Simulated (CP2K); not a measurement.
**HNO2 (nitrous acid): HF/STO-3G**

Aim: the vertical singlet–triplet gap of HNO2 (nitrous acid) at HF/STO-3G, from 2 runs. 

The results are computed with CP2K 2026.2.

7 further runs of the same task are left out: 4 that didn't finish, 3 set aside as unsound or not needed.

## 1. The structure to begin with

The species is HNO2 (4 atoms), meant as a singlet with charge 0. SMILES: `O=NO`. The coordinates come from a PBE0-D4/def2-TZVP relaxation.

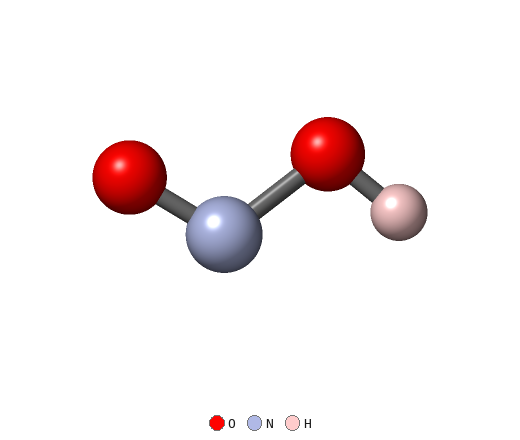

Viewed from a chosen angle; oxygen red, nitrogen light blue, hydrogen pink.

## 2. A single-point energy at HF/STO-3G

run.inp reads:

```
&GLOBAL
  PROJECT run
  RUN_TYPE ENERGY
  PRINT_LEVEL MEDIUM
&END GLOBAL

&FORCE_EVAL
  METHOD Quickstep
  &DFT
    BASIS_SET_FILE_NAME ./sto_3g.basis
    POTENTIAL_FILE_NAME POTENTIAL
    &QS
      METHOD GAPW
      EPS_DEFAULT 1.0E-10
    &END QS
    &MGRID
      CUTOFF 280
      REL_CUTOFF 50
      NGRIDS 4
    &END MGRID
    &POISSON
      PERIODIC NONE
      POISSON_SOLVER MULTIPOLE
    &END POISSON
    &SCF
      SCF_GUESS ATOMIC
      EPS_SCF 1.0E-07
      MAX_SCF 80
      ADDED_MOS 5
      &DIAGONALIZATION
        ALGORITHM STANDARD
      &END DIAGONALIZATION
      &MIXING
        METHOD DIRECT_P_MIXING
        ALPHA 0.4
      &END MIXING
    &END SCF
    &XC
      &XC_FUNCTIONAL NONE
      &END XC_FUNCTIONAL
      &HF
        FRACTION 1
        &SCREENING
          EPS_SCHWARZ 1.0E-10
        &END SCREENING
        &MEMORY
          MAX_MEMORY 1050
        &END MEMORY
      &END HF
    &END XC
    &PRINT
      &MOMENTS
        PERIODIC F
        REFERENCE COM
        MAX_MOMENT 1
      &END MOMENTS
      &MO ON
        ENERGIES T
        OCCUPATION_NUMBERS T
        NDIGITS 6
        &EACH
          QS_SCF 0
        &END EACH
        ADD_LAST NUMERIC
      &END MO
      &LOWDIN ON
      &END LOWDIN
      &HIRSHFELD OFF
      &END HIRSHFELD
      &MO_MOLDEN ON
        NDIGITS 8
      &END MO_MOLDEN
    &END PRINT
  &END DFT
  &SUBSYS
    &CELL
      ABC 7.8 7.9 9.8
      PERIODIC NONE
    &END CELL
    &COORD
      O      4.292395     3.989600     6.279620
      N      4.198895     3.522970     5.219730
      O      3.516095     4.377030     4.349710
      H      3.507605     3.879880     3.520380
    &END COORD
    &KIND O
      BASIS_SET STO-3G
      POTENTIAL ALL
      LEBEDEV_GRID 194
      RADIAL_GRID 100
    &END KIND
    &KIND N
      BASIS_SET STO-3G
      POTENTIAL ALL
      LEBEDEV_GRID 194
      RADIAL_GRID 100
    &END KIND
    &KIND H
      BASIS_SET STO-3G
      POTENTIAL ALL
      LEBEDEV_GRID 194
      RADIAL_GRID 100
    &END KIND
  &END SUBSYS
&END FORCE_EVAL
```

The run is started by

```sh
$ OMP_NUM_THREADS=1 cp2k.psmp run.inp > run.out
```

Log:

```text
CP2K| version string:                                       CP2K version 2026.2
[...]
 GLOBAL| Method name                                                        CP2K
[...]
 GLOBAL| Run type                                                         ENERGY
[...]
 *** WARNING in qs_environment.F:2210 :: More added MOs requested than     ***
 *** available. The full set of unoccupied MOs will be used. Use           ***
 *** 'ADDED_MOS -1' to always use all available MOs and to get rid of this ***
[...]
 DFT| Spin restricted Kohn-Sham (RKS) calculation                            RKS
 DFT| Multiplicity                                                             1
[...]
 DFT| Charge                                                                   0
[...]
 QS| Method:                                                                GAPW
[...]
 QS| Density cutoff [a.u.]:                                                140.0
[...]
 QS| Relative density cutoff [a.u.]:                                        25.0
[...]
                             - Atoms:                                          4
[...]
                             - Spherical basis functions:                     16
[...]
 Number of electrons:                                                         24
[...]
     1 P_Mix/Diag. 0.40E+00    0.3     0.62601683      -201.9056572440 -2.02E+02
[...]
    25 DIIS/Diag.  0.20E-06    0.1     0.00000003      -201.9033157318 -3.13E-13
  *** SCF run converged in    25 steps ***
[...]
  Overlap energy of the core charge distribution:               0.00000024722162
  Self energy of the core charge distribution:               -195.03029115779105
  Core Hamiltonian energy:                                    -18.08327999970500
  Hartree energy:                                              56.96669717924384
  Exchange-correlation energy:                                  0.00000000000000
  Hartree-Fock Exchange energy:                               -23.52314430909502
[...]
                     Mulliken Population Analysis
 #  Atom  Element  Kind  Atomic population                           Net charge
       1     O        1          8.097966                             -0.097966
       2     N        2          6.888679                              0.111321
       3     O        1          8.237816                             -0.237816
       4     H        3          0.775539                              0.224461
 # Total charge                             24.000000                 -0.000000
[...]
  Dipole moment [Debye]
    X= -0.1941422E+00 Y= -0.5448034E+00 Z= -0.1515256E+01  Total=      1.6218827
 ENERGY| Total FORCE_EVAL ( QS ) energy [hartree]           -201.903315731761154
[...]
```

Wall time 3.6 s (1 thread of Arm Neoverse V2, shared host); peak memory 0.36 GiB.

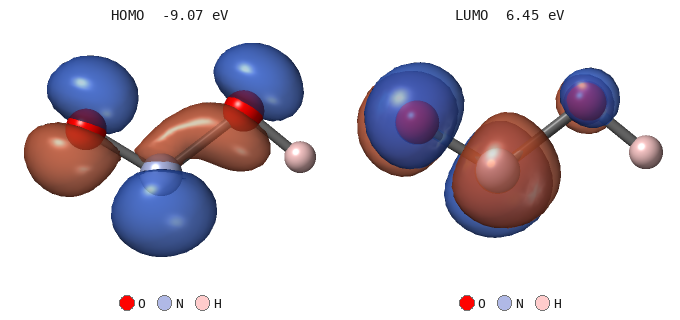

Frontier orbitals of this run, surfaces at ±0.2 Å^-3/2.

## 3. The triplet

molecule.xyz reads:

```xyz
4

O      0.413650     0.047230     1.437260
N      0.320150    -0.419400     0.377370
O     -0.362650     0.434660    -0.492650
H     -0.371140    -0.062490    -1.321980
```

gas.inp reads:

```
&GLOBAL
   PROJECT_NAME gas
   RUN_TYPE ENERGY
   PRINT_LEVEL MEDIUM
&END GLOBAL

&FORCE_EVAL
   METHOD QS
   &DFT
      BASIS_SET_FILE_NAME ./sto_3g.basis
      POTENTIAL_FILE_NAME POTENTIAL
      MULTIPLICITY 3
      UNRESTRICTED_KOHN_SHAM T
      &QS
         METHOD GAPW
         EPS_DEFAULT 1.0E-10
      &END QS
      &MGRID
         CUTOFF 280
         REL_CUTOFF 50
         NGRIDS 4
      &END MGRID
      &POISSON
         PERIODIC NONE
         POISSON_SOLVER MULTIPOLE
      &END POISSON
      &SCF
         SCF_GUESS ATOMIC
         EPS_SCF 1.0E-07
         MAX_SCF 100
         ADDED_MOS 3
         &DIAGONALIZATION
            ALGORITHM STANDARD
         &END DIAGONALIZATION
         &MIXING
            METHOD DIRECT_P_MIXING
            ALPHA 0.4
         &END MIXING
      &END SCF
      &XC
         &XC_FUNCTIONAL NONE
         &END XC_FUNCTIONAL
         &HF
            FRACTION 1
            &SCREENING
               EPS_SCHWARZ 1.0E-10
            &END SCREENING
            &MEMORY
               MAX_MEMORY 1050
            &END MEMORY
         &END HF
      &END XC
      &PRINT
         &MOMENTS
            PERIODIC F
            REFERENCE COM
            MAX_MOMENT 1
         &END MOMENTS
         &MO ON
            ENERGIES T
            OCCUPATION_NUMBERS T
            NDIGITS 6
            &EACH
               QS_SCF 0
            &END EACH
            ADD_LAST NUMERIC
         &END MO
         &LOWDIN ON
         &END LOWDIN
         &HIRSHFELD OFF
         &END HIRSHFELD
         &MO_MOLDEN ON
            NDIGITS 8
         &END MO_MOLDEN
      &END PRINT
   &END DFT
   &SUBSYS
      &CELL
         ABC 7.8 7.9 9.8
         PERIODIC NONE
      &END CELL
      &TOPOLOGY
         COORD_FILE_NAME molecule.xyz
         COORD_FILE_FORMAT XYZ
         &CENTER_COORDINATES
         &END CENTER_COORDINATES
      &END TOPOLOGY
      &KIND O
         BASIS_SET STO-3G
         POTENTIAL ALL
         LEBEDEV_GRID 194
         RADIAL_GRID 100
      &END KIND
      &KIND N
         BASIS_SET STO-3G
         POTENTIAL ALL
         LEBEDEV_GRID 194
         RADIAL_GRID 100
      &END KIND
      &KIND H
         BASIS_SET STO-3G
         POTENTIAL ALL
         LEBEDEV_GRID 194
         RADIAL_GRID 100
      &END KIND
   &END SUBSYS
&END FORCE_EVAL
```

The run is started by

```sh
$ OMP_NUM_THREADS=1 cp2k.psmp -i gas.inp > gas.out 2>&1
```

Log:

```text
CP2K| version string:                                       CP2K version 2026.2
[...]
 GLOBAL| Method name                                                        CP2K
[...]
 GLOBAL| Run type                                                         ENERGY
[...]
 DFT| Spin unrestricted (spin-polarized) Kohn-Sham calculation               UKS
 DFT| Multiplicity                                                             3
[...]
 DFT| Charge                                                                   0
[...]
 QS| Method:                                                                GAPW
[...]
 QS| Density cutoff [a.u.]:                                                140.0
[...]
 QS| Relative density cutoff [a.u.]:                                        25.0
[...]
                             - Atoms:                                          4
[...]
                             - Spherical basis functions:                     16
[...]
 Number of electrons:                                                         13
[...]
     1 P_Mix/Diag. 0.40E+00    0.3     0.34660608      -202.0671445657 -2.02E+02
[...]
    27 DIIS/Diag.  0.23E-06    0.2     0.00000010      -201.8681458530  8.53E-14
  *** SCF run converged in    27 steps ***
[...]
  Overlap energy of the core charge distribution:               0.00000024722162
  Self energy of the core charge distribution:               -195.03029115779105
  Core Hamiltonian energy:                                    -17.84600556199510
  Hartree energy:                                              56.85666446151387
  Exchange-correlation energy:                                  0.00000000000000
  Hartree-Fock Exchange energy:                               -23.62358244464842
[...]
  Ideal and single determinant S**2 :                    2.000000       2.020878
[...]
                     Mulliken Population Analysis
 #  Atom  Element  Kind  Atomic population (alpha,beta) Net charge  Spin moment
       1     O        1         4.538763     3.484800    -0.023563     1.053962
       2     N        2         3.856041     3.157969    -0.014009     0.698072
       3     O        1         4.234950     3.965570    -0.200520     0.269379
       4     H        3         0.370247     0.391660     0.238093    -0.021414
 # Total charge and spin       13.000000    11.000000    -0.000000     2.000000
[...]
  Dipole moment [Debye]
    X= -0.2831048E+00 Y= -0.3047228E+00 Z= -0.1421174E+01  Total=      1.4807900
 ENERGY| Total FORCE_EVAL ( QS ) energy [hartree]           -201.868145853017381
[...]
```

Wall time 5.7 s (1 thread of Arm Neoverse V2, shared host); peak memory 0.37 GiB.

## 4. Results

Level: HF/STO-3G.

| quantity | value |
| --- | --- |
| singlet: total energy | -201.90332 Eh |
| singlet: dipole moment | 1.62 D |
| singlet: HOMO energy | -9.07 eV |
| singlet: LUMO energy | 6.45 eV |
| singlet: HOMO–LUMO gap | 15.52 eV |
| triplet: total energy | -201.86815 Eh |
| triplet: dipole moment | 1.48 D |
| triplet: HOMO energy (highest over α and β) | -7.80 eV |
| triplet: LUMO energy (lowest over α and β) | 6.02 eV |
| triplet: ⟨S²⟩ | 2.021 |
| vertical energy of the triplet above the singlet | 0.957 eV |

In words: At this shape the triplet lies 0.96 eV (22.1 kcal/mol) above the singlet. In a minimal basis such a difference can be off by several eV, whatever the method.
